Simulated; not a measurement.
## Geometry relaxation, with input and output: BSiH7O (part 1 of 2)

System: BSiH7O.
Method: RHF/6-31G*.

The input holds or restrains some coordinates. It belongs to a series of runs on one base structure; here: pulled along the bonds that form and break, towards end B. Figures and captions count atoms from 1; the log counts them from 0 in places.

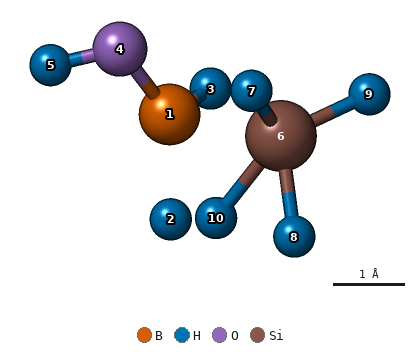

Fig. 1: The structure as given in the input (ball-and-stick view, seen at a tilt; atoms are numbered from 1 in the order of the input).

## The input
```yaml
crystal:
  periodic: [false, false, false]
  atoms:
    - { symbol: B, position_ang: [0.0, 0.0, 0.0] }
    - { symbol: H, position_ang: [0.0, 0.0, 1.54] }
    - { symbol: H, position_ang: [1.0305, 0.0, -0.595] }
    - { symbol: O, position_ang: [-1.2211, 0.0, -0.705] }
    - { symbol: H, position_ang: [-1.7308, -0.8467, -0.4965] }
    - { symbol: Si, position_ang: [-0.2814, 2.1166, 0.7095] }
    - { symbol: H, position_ang: [-1.6383, 2.5579, 0.4002] }
    - { symbol: H, position_ang: [-0.0669, 2.1796, 2.1523] }
    - { symbol: H, position_ang: [0.6781, 2.9876, 0.037] }
    - { symbol: H, position_ang: [-0.1149, 0.8643, 1.6809] }
basis:
  gaussian: { orbitals: "6-31G*" }
hamiltonian:
  xc: hf
relax:
  f_tol: 0.15
  max_steps: 25
  restrain:
    - { distance: [0, 5], at: 1.95, k: 30.0 }
    - { distance: [9, 1], at: 0.66, k: 30.0 }
    - { distance: [0, 1], at: 2.39, k: 30.0 }
    - { distance: [9, 5], at: 2.66, k: 30.0 }
output:
  orbitals: {}
```

Launched with:
```bash
dft run input.yaml --threads 1 --pin off --max-ram 2048MiB --backend cpu --events-out ev --progress --plain --runs-dir out
```

## Log
```
The last accepted step is kept in [file] (removed where the run ends without a failure and the disk answers)
Engine: dft, x86_64-unknown-linux-gnu
Functional definition: HF
  exchange = exact_x
  correlation = 0
715 factors; integrals over basis functions are off by at most 7.0e-4 eV
mean field evaluation 1: about -10672.4679 eV, gradient 3.2e1 eV
mean field evaluation 2: about -10672.5322 eV, gradient 3.2e1 eV
mean field evaluation 4: about -10675.2088 eV, gradient 3.4e0 eV
mean field evaluation 8: about -10675.2649 eV, gradient 2.2e-1 eV
mean field -10675.26561149 eV, -392.3087752674 hartree, gradient 1.7e-5 eV, S^2 0.000000; 0 other end points of the search recorded, 0 dependent functions left out
the calculation of the forces begins
reference -10675.26561149 eV, -392.3087752674 hartree; 17, 17 occupied and 46, 46 virtual orbitals, 715 factors
relax step   1: F+E_penalty+E_count = -10675.26561149 eV  Δ(F+E_penalty+E_count) = +0.000e0 eV  max|allowed force component| = 4.255e0 eV/Å  E_restraint = 29.99280746 eV  max|allowed force component, restraints' pulls added| = 3.418e1 eV/Å  Δτ_max = 0.0000 Å  (39 SCF iters, accepted)
  distance B 0 - Si 5 = 2.2500 Å
  distance H 9 - H 1 = 0.8832 Å
  distance B 0 - H 1 = 1.5400 Å
  distance H 9 - Si 5 = 1.5936 Å
these checks for a lower state are left out or cut short: starts, cluster_reference, orbital_swaps, neighbouring_geometries, increment
715 factors; integrals over basis functions are off by at most 8.0e-4 eV
mean field evaluation 16: about -10676.8953 eV, gradient 4.0e-2 eV
mean field -10676.97338218 eV, -392.3715346825 hartree, gradient 7.7e-6 eV, S^2 0.000000; 0 other end points of the search recorded, 0 dependent functions left out
[... from here on the field's lines of each further geometry are left out, up to the last ...]
relax step   2: F+E_penalty+E_count = -10676.97338218 eV  Δ(F+E_penalty+E_count) = -1.708e0 eV  max|allowed force component| = 6.506e0 eV/Å  E_restraint = 14.68035212 eV  max|allowed force component, restraints' pulls added| = 2.140e1 eV/Å  Δτ_max = 0.1909 Å  (38 SCF iters, accepted)
relax step   3: F+E_penalty+E_count = -10678.27013107 eV  Δ(F+E_penalty+E_count) = -1.297e0 eV  max|allowed force component| = 5.279e0 eV/Å  E_restraint = 5.24615522 eV  max|allowed force component, restraints' pulls added| = 1.026e1 eV/Å  Δτ_max = 0.1950 Å  (30 SCF iters, accepted)
relax step   4: F+E_penalty+E_count = -10679.29075452 eV  Δ(F+E_penalty+E_count) = -1.021e0 eV  max|allowed force component| = 3.341e0 eV/Å  E_restraint = 0.79844843 eV  max|allowed force component, restraints' pulls added| = 4.860e0 eV/Å  Δτ_max = 0.1989 Å  (30 SCF iters, accepted)
relax step   5: F+E_penalty+E_count = -10680.01516644 eV  Δ(F+E_penalty+E_count) = -7.244e-1 eV  max|allowed force component| = 1.816e0 eV/Å  E_restraint = 0.06353556 eV  max|allowed force component, restraints' pulls added| = 1.639e0 eV/Å  Δτ_max = 0.1949 Å  (31 SCF iters, accepted)
relax step   6: F+E_penalty+E_count = -10679.99729190 eV  Δ(F+E_penalty+E_count) = +1.787e-2 eV  max|allowed force component| = 3.406e0 eV/Å  E_restraint = 0.13983132 eV  max|allowed force component, restraints' pulls added| = 2.977e0 eV/Å  Δτ_max = 0.1950 Å  (31 SCF iters, rejected (line search))
relax step   7: F+E_penalty+E_count = -10680.33947183 eV  Δ(F+E_penalty+E_count) = -3.243e-1 eV  max|allowed force component| = 1.159e0 eV/Å  E_restraint = 0.04934574 eV  max|allowed force component, restraints' pulls added| = 9.676e-1 eV/Å  Δτ_max = 0.0950 Å  (31 SCF iters, accepted)
relax step   8: F+E_penalty+E_count = -10680.49419172 eV  Δ(F+E_penalty+E_count) = -1.547e-1 eV  max|allowed force component| = 1.326e0 eV/Å  E_restraint = 0.04631190 eV  max|allowed force component, restraints' pulls added| = 7.797e-1 eV/Å  Δτ_max = 0.0962 Å  (30 SCF iters, accepted)
relax step   9: F+E_penalty+E_count = -10680.61676219 eV  Δ(F+E_penalty+E_count) = -1.226e-1 eV  max|allowed force component| = 1.397e0 eV/Å  E_restraint = 0.04172762 eV  max|allowed force component, restraints' pulls added| = 4.031e-1 eV/Å  Δτ_max = 0.1500 Å  (31 SCF iters, accepted)
relax step  10: F+E_penalty+E_count = -10680.66102350 eV  Δ(F+E_penalty+E_count) = -4.426e-2 eV  max|allowed force component| = 1.313e0 eV/Å  E_restraint = 0.09453718 eV  max|allowed force component, restraints' pulls added| = 1.931e0 eV/Å  Δτ_max = 0.1912 Å  (31 SCF iters, rejected (line search))
relax step  11: F+E_penalty+E_count = -10680.65350085 eV  Δ(F+E_penalty+E_count) = -3.674e-2 eV  max|allowed force component| = 1.341e0 eV/Å  E_restraint = 0.04477771 eV  max|allowed force component, restraints' pulls added| = 1.875e-1 eV/Å  Δτ_max = 0.0956 Å  (30 SCF iters, accepted)
relax step  12: F+E_penalty+E_count = -10680.66966036 eV  Δ(F+E_penalty+E_count) = -1.616e-2 eV  max|allowed force component| = 1.341e0 eV/Å  E_restraint = 0.04628372 eV  max|allowed force component, restraints' pulls added| = 1.138e-1 eV/Å  Δτ_max = 0.0998 Å  (30 SCF iters, accepted)
relax step  13: F+E_penalty+E_count = -10680.68888378 eV  Δ(F+E_penalty+E_count) = -1.922e-2 eV  max|allowed force component| = 1.378e0 eV/Å  E_restraint = 0.05411457 eV  max|allowed force component, restraints' pulls added| = 4.554e-1 eV/Å  Δτ_max = 0.1464 Å  (30 SCF iters, accepted)
relax step  14: F+E_penalty+E_count = -10680.69687723 eV  Δ(F+E_penalty+E_count) = -7.993e-3 eV  max|allowed force component| = 1.591e0 eV/Å  E_restraint = 0.05667504 eV  max|allowed force component, restraints' pulls added| = 5.322e-1 eV/Å  Δτ_max = 0.1296 Å  (30 SCF iters, accepted)
relax step  15: F+E_penalty+E_count = -10680.70545509 eV  Δ(F+E_penalty+E_count) = -8.578e-3 eV  max|allowed force component| = 1.427e0 eV/Å  E_restraint = 0.05400952 eV  max|allowed force component, restraints' pulls added| = 4.613e-1 eV/Å  Δτ_max = 0.0987 Å  (30 SCF iters, accepted)
relax step  16: F+E_penalty+E_count = -10680.71858487 eV  Δ(F+E_penalty+E_count) = -1.313e-2 eV  max|allowed force component| = 1.199e0 eV/Å  E_restraint = 0.04452442 eV  max|allowed force component, restraints' pulls added| = 6.759e-2 eV/Å  Δτ_max = 0.2000 Å  (31 SCF iters, accepted)
relax step  17: F+E_penalty+E_count = -10680.73453436 eV  Δ(F+E_penalty+E_count) = -1.595e-2 eV  max|allowed force component| = 1.303e0 eV/Å  E_restraint = 0.07236581 eV  max|allowed force component, restraints' pulls added| = 1.084e0 eV/Å  Δτ_max = 0.1953 Å  (30 SCF iters, rejected (line search))
relax step  18: F+E_penalty+E_count = -10680.72772294 eV  Δ(F+E_penalty+E_count) = -9.138e-3 eV  max|allowed force component| = 1.204e0 eV/Å  E_restraint = 0.05191909 eV  max|allowed force component, restraints' pulls added| = 4.791e-1 eV/Å  Δτ_max = 0.0962 Å  (31 SCF iters, accepted)
the calculation of the forces begins
reference -10680.72164469 eV, -392.5092807890 hartree; 17, 17 occupied and 46, 46 virtual orbitals, 715 factors
relax step  19: F+E_penalty+E_count = -10680.72164469 eV  Δ(F+E_penalty+E_count) = +6.078e-3 eV  max|allowed force component| = 1.246e0 eV/Å  E_restraint = 0.04359448 eV  max|allowed force component, restraints' pulls added| = 6.955e-2 eV/Å  Δτ_max = 0.0494 Å  (30 SCF iters, accepted)
```

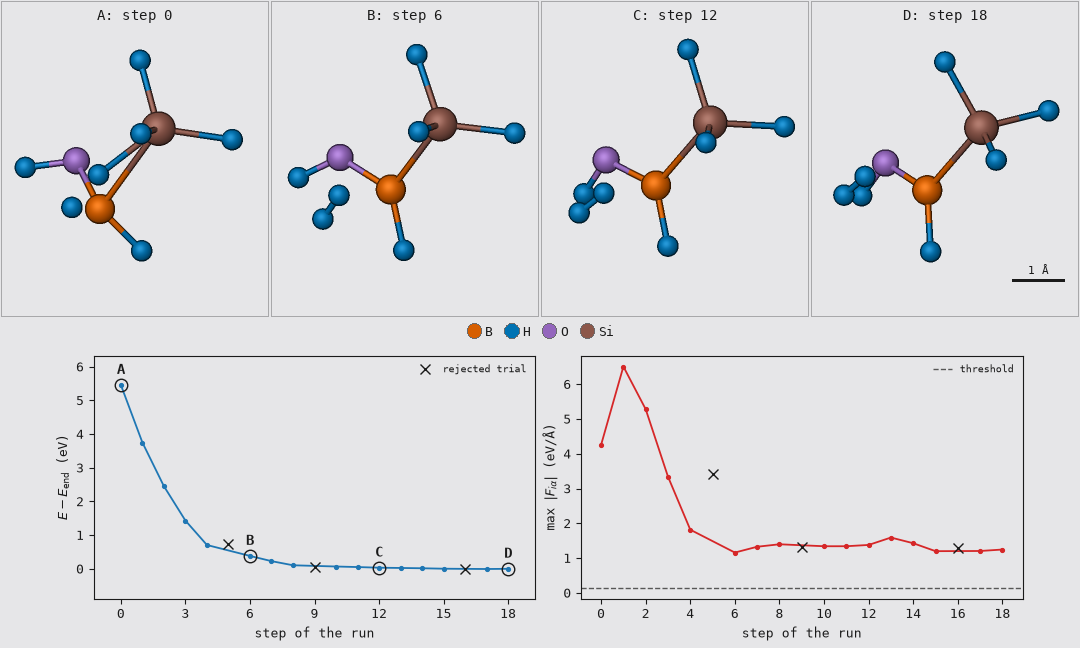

Fig. 2: Frames of the restrained relaxation (ball-and-stick view, seen at a tilt) above the curves, on which the letters mark them (the first geometry is step 0 here and step 1 in the log).

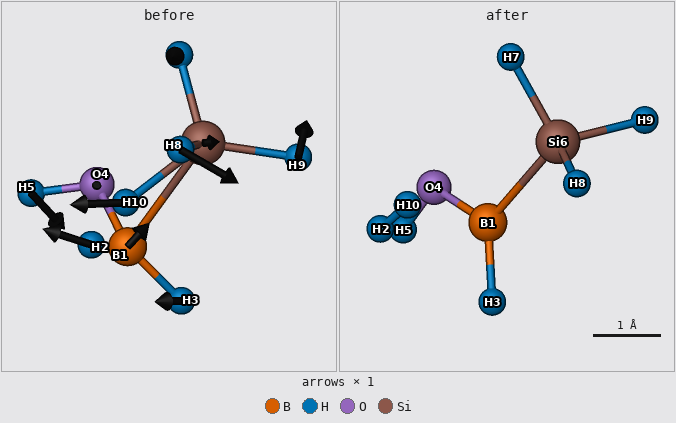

Fig. 3: Before (left) and after (right) the restrained relaxation, at one scale (ball-and-stick view, seen at a tilt). The black arrows give the displacements, at true length. The atom that moves furthest after the best rigid fit is H8 (1.04 Å). Largest moves by element: H 1.04 Å, B 0.51 Å, Si 0.27 Å, O 0.10 Å. Distances before and after: Si6–H10 1.594 → 2.671 Å, B1–Si6 2.250 → 1.983 Å, H2–H10 0.883 → 0.700 Å, O4–H5 1.010 → 0.947 Å. Bonds break: Si6–H10 (1.59 → 2.67 Å). Among the angles that change: O4–B1–Si6 92.8° → 119.0°, H3–B1–Si6 105.4° → 122.2°, B1–O4–H5 109.5° → 114.7°. After 18 geometry steps the energy has fallen by 5.456 eV. The largest force component goes from 4.3 to 1.2 eV/Å. The line search rejected the trial steps at points 5, 9, 16 (counted from 0) and went back. (Atoms are counted from 1 in the order of the input.)

```
  distance B 0 - Si 5 = 1.9826 Å
  distance H 9 - H 1 = 0.7002 Å
  distance B 0 - H 1 = 2.4008 Å
  distance H 9 - Si 5 = 2.6707 Å
715 factors; integrals over basis functions are off by at most 9.5e-4 eV
mean field -10680.72164469 eV, -392.5092807890 hartree, gradient 2.3e-5 eV, S^2 0.000000; 1 other end points of the search recorded, 0 dependent functions left out
the calculation of the forces begins
reference -10680.72164469 eV, -392.5092807890 hartree; 17, 17 occupied and 46, 46 virtual orbitals, 715 factors
Total energy: -10680.72164469 eV, -392.5092807890 hartree
Atom 0 at    -0.110518     0.445159    -0.204040 Å, force     0.086278    -0.861364    -0.586433 eV/Å
Atom 1 at    -0.513554    -0.318334     2.036180 Å, force    -0.138546    -1.246188    -0.201686 eV/Å
Atom 2 at     0.895814    -0.208274    -0.163199 Å, force    -0.009761     0.002895    -0.025570 eV/Å
Atom 3 at    -1.213271    -0.093019    -0.766902 Å, force    -0.025964     0.054705    -0.016069 eV/Å
Atom 4 at    -1.099389    -0.972592    -1.098486 Å, force     0.040337    -0.024768     0.007135 eV/Å
Atom 5 at    -0.199016     2.292004     0.511542 Å, force    -0.027528     1.178022     0.141465 eV/Å
Atom 6 at    -1.544863     2.617006     1.041826 Å, force     0.045856    -0.009342    -0.013222 eV/Å
Atom 7 at     0.778608     2.483935     1.610143 Å, force    -0.019725     0.000520    -0.024723 eV/Å
Atom 8 at     0.124479     3.285774    -0.545156 Å, force    -0.009899    -0.029364     0.039740 eV/Å
Atom 9 at    -0.463090     0.327641     2.301491 Å, force     0.058953     0.934884     0.679362 eV/Å
Dipole moment:     0.091711    -0.443450    -0.119064 e Å
```

## Trajectory as extended XYZ (Å, eV, eV/Å), 19 frames, from step=1 to step=19
```
10
Properties=species:S:1:pos:R:3:forces:R:3 step=1 energy=-10675.26561
B     0.0000    0.0000    0.0000   -1.2845   4.2555   0.3608
H     0.0000    0.0000    1.5400    0.1076  -3.2963  -0.0320
H     1.0305    0.0000   -0.5950    0.4596  -0.7513   1.3484
O    -1.2211    0.0000   -0.7050   -1.3405  -4.2232   2.1510
H    -1.7308   -0.8467   -0.4965    1.1958   2.2759  -1.0788
Si   -0.2814    2.1166    0.7095    0.2465   2.6480  -3.2932
H    -1.6383    2.5579    0.4002   -0.3264   0.0988   0.2762
H    -0.0669    2.1796    2.1523   -0.0016   0.8421   1.0565
H     0.6781    2.9876    0.0370    0.3341   0.6342   0.2483
H    -0.1149    0.8643    1.6809    0.6094  -2.4837  -1.0371
10
Properties=species:S:1:pos:R:3:forces:R:3 step=2 energy=-10676.97338
B    -0.0122    0.1064   -0.0995   -1.2993   6.5059  -1.3023
H     0.0009   -0.0305    1.6951    0.0886  -2.0037   0.9352
H     1.0410   -0.0060   -0.5926    0.7336  -1.8853   0.7980
O    -1.2451   -0.0183   -0.7094   -1.0764  -3.4628   1.5525
H    -1.7240   -0.8425   -0.4990    0.6276   0.9059  -1.0092
Si   -0.2865    2.1909    0.5895    0.7036  -1.7479   0.4578
H    -1.6502    2.5641    0.3978   -0.9942   0.6350  -0.2285
H    -0.0703    2.1874    2.1360   -0.1545   0.6856  -1.0309
H     0.6921    3.0067    0.0287    1.1515   1.9655  -0.7417
H    -0.0904    0.7012    1.7769    0.2196  -1.5982   0.5691
10
Properties=species:S:1:pos:R:3:forces:R:3 step=3 energy=-10678.27013
B    -0.0283    0.2596   -0.2191   -0.7735   4.0232  -1.0669
H     0.0048   -0.0690    1.8235    0.5738  -5.2793   0.0814
H     1.0504   -0.0355   -0.5892    0.1837  -1.4993   0.4362
O    -1.2636   -0.0431   -0.7077   -0.4258  -1.3321   0.6860
H    -1.7179   -0.8475   -0.5042    0.2964  -0.4090  -0.5475
Si   -0.2869    2.2270    0.4946    0.2230  -2.5175   2.9361
H    -1.6625    2.5735    0.3920   -1.0569   0.7734  -0.4835
H    -0.0726    2.1935    2.1122   -0.1830   0.7508  -2.0068
H     0.7073    3.0342    0.0154    1.5899   2.3486  -1.1419
H    -0.0756    0.5665    1.9060   -0.4277   3.1413   1.1068
10
Properties=species:S:1:pos:R:3:forces:R:3 step=4 energy=-10679.29075
B    -0.0500    0.4065   -0.3175   -0.1904   0.4302  -0.9002
H     0.0183   -0.1947    1.9184    0.2999  -2.8032  -0.1566
H     1.0443   -0.0650   -0.5787   -0.7478  -0.4563   0.3697
O    -1.2791   -0.0513   -0.7002    0.0643   0.2270   0.4347
H    -1.7007   -0.8678   -0.5125    0.4586  -0.7687  -0.3277
Si   -0.2890    2.2664    0.4290    0.1030  -1.4095   3.3407
H    -1.6844    2.5964    0.3743   -0.7358   0.7877  -0.5456
H    -0.0764    2.2184    2.0497   -0.1351   0.4821  -2.1165
H     0.7372    3.0902   -0.0128    1.1026   1.9418  -0.9221
H    -0.0648    0.4602    2.0737   -0.2193   1.5689   0.8234
10
Properties=species:S:1:pos:R:3:forces:R:3 step=5 energy=-10680.01517
B    -0.0697    0.4661   -0.3507   -0.6330   0.2632  -0.0890
H     0.0259   -0.3025    1.9277    0.0876  -0.9410   0.0471
H     0.9279   -0.0675   -0.5430    1.0742  -0.9951  -0.1133
O    -1.2746   -0.0320   -0.6447   -1.6393  -0.6397   0.3136
H    -1.6243   -0.9152   -0.5581    0.9857   0.1835  -0.5269
Si   -0.2681    2.2778    0.4345   -0.0177   0.2450   1.8160
H    -1.6762    2.6545    0.3211   -0.2034   0.5263  -0.3691
H    -0.0665    2.2588    1.9625    0.0137   0.1429  -1.0500
H     0.7341    3.1808   -0.0517    0.3632   1.0451  -0.4840
H    -0.0534    0.3386    2.2257   -0.0310   0.1699   0.4556
```

Time and hardware: the run behind this (10 atoms in its input) took 14 s on one thread of Intel Xeon 6975P-C (Granite Rapids), with a peak memory of 0.14 GiB. The host was shared with other jobs. The program was a development build.
